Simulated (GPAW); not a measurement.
# Across a slab of Ti

Ti, hexagonal, space group P6₃/mmc (No. 194); a = 2.937 Å and c = 4.645 Å. An unrelaxed 9.3 Å thick slab with its faces normal to [001] was run with PBE in GPAW. The curves are averages over planes parallel to the faces: above, the electron density less that of free spherical atoms; below, what this does to the electrostatic potential. Grey lines mark the atomic planes; the vacuum lies on both sides.

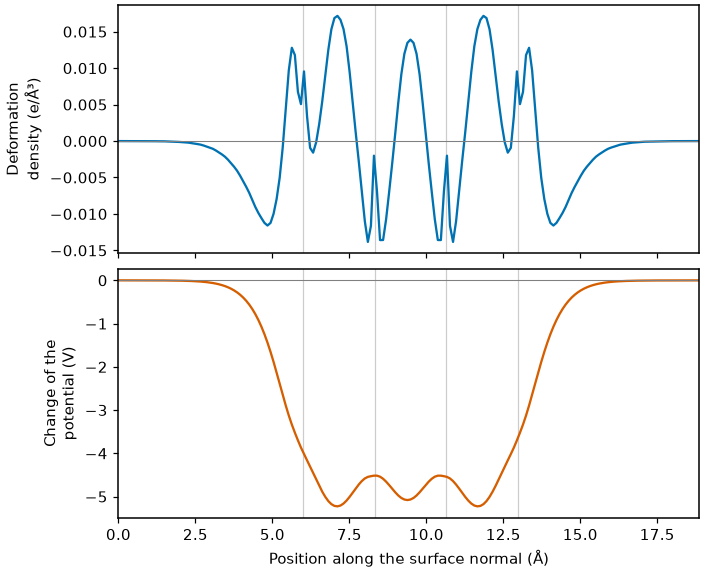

Averaged over the slab the potential changes by −4.37 V. Superposed free atoms alone have a mean inner potential of 22.99 V, so the slab comes to 18.62 V. Free atoms have wide outer clouds; in the solid these are drawn in, which lowers the mean potential.

Values given without a source come from calculations.

Measured cost of the runs behind these results (GPAW, PBE, Ti, cutoff 450 eV), all on 8 MPI ranks of Arm Neoverse V1, shared host:

| run | atoms | k-mesh | wall time |
| --- | --- | --- | --- |
| SCF and density | 2 | 9×9×5 | 5.6 s |
| slab of the crystal | – | 5×3×1 | 20 s |
